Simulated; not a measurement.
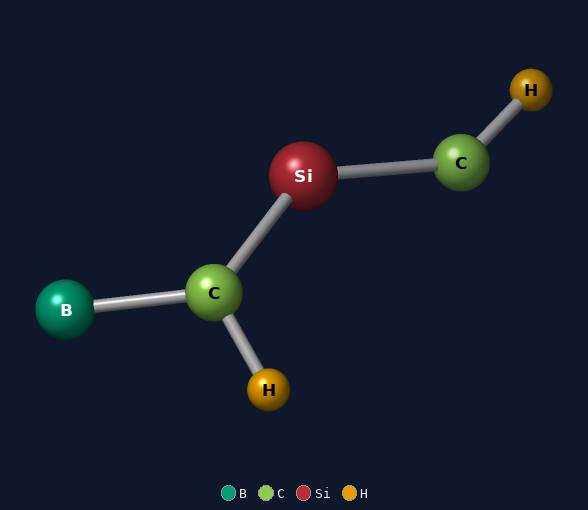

A ball-and-stick model of a molecule.

State: charge +1, singlet. Computed geometry: PBE0-D4/def2-TZVP optimisation. No frequency run is at hand to confirm it as a minimum.

Describe the molecule.

The species is C₂H₂BSi⁺. Coordination, clear cases only: 1 Si bent; 1 C bent.

Run time: the PBE0-D4/def2-TZVP run behind this (6 atoms in its input) took 33 s of wall time on 2 threads of Arm Neoverse V1. The host was shared, and the program was a development build.
